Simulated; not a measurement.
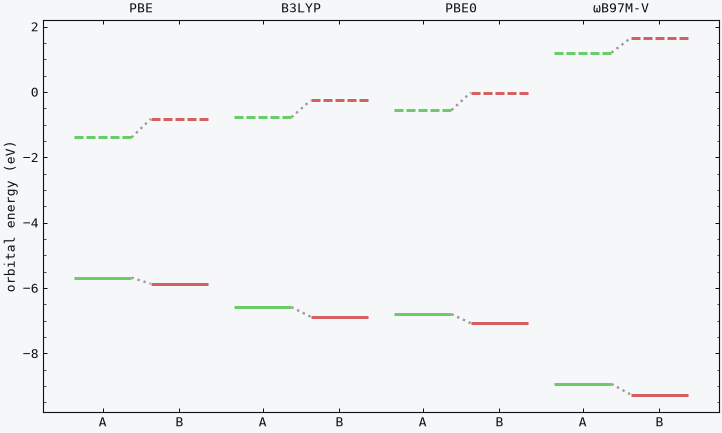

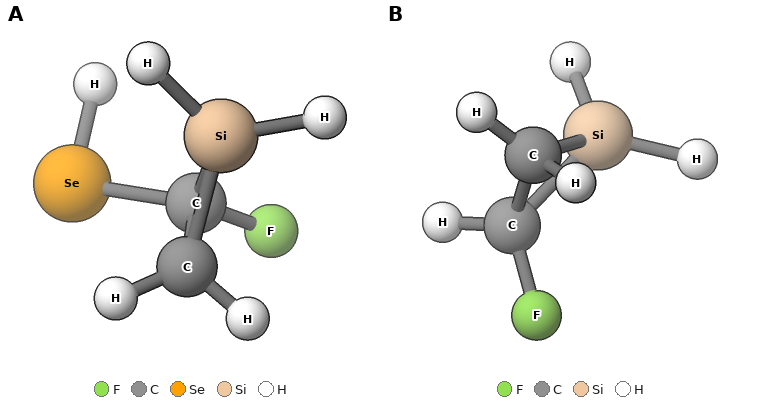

One change: A, C₂H₅FSeSi (SMILES F[C@@]1([SeH])C[SiH2]1), becomes B, C₂H₅FSi (SMILES F[C@H]1C[SiH2]1). SeH on C is replaced by H. HOMO (solid) and LUMO (dashed) computed in def2-TZVPP at PBE0-D4/def2-TZVP geometries, both minima by their frequencies, gas phase. Empty levels above zero depend strongly on the basis.

Question: What does the change do to HOMO and LUMO?

Answer: PBE: the HOMO falls by 0.19 eV, the LUMO rises by 0.56 eV, and the separation goes from 4.29 to 5.04 eV. B3LYP: the HOMO falls by 0.30 eV, the LUMO rises by 0.52 eV, and the separation goes from 5.81 to 6.62 eV. PBE0: the HOMO falls by 0.28 eV, the LUMO rises by 0.54 eV, and the separation goes from 6.24 to 7.06 eV. ωB97M-V: the HOMO falls by 0.33 eV, the LUMO rises by 0.45 eV, and the separation goes from 10.14 to 10.91 eV.

Question: Do the functionals agree on the effect?

Answer: They agree on the direction for both levels; the HOMO shift lies between −0.33 and −0.19 eV and the LUMO shift between 0.45 and 0.56 eV, while the separations themselves differ by up to 5.9 eV between functionals.
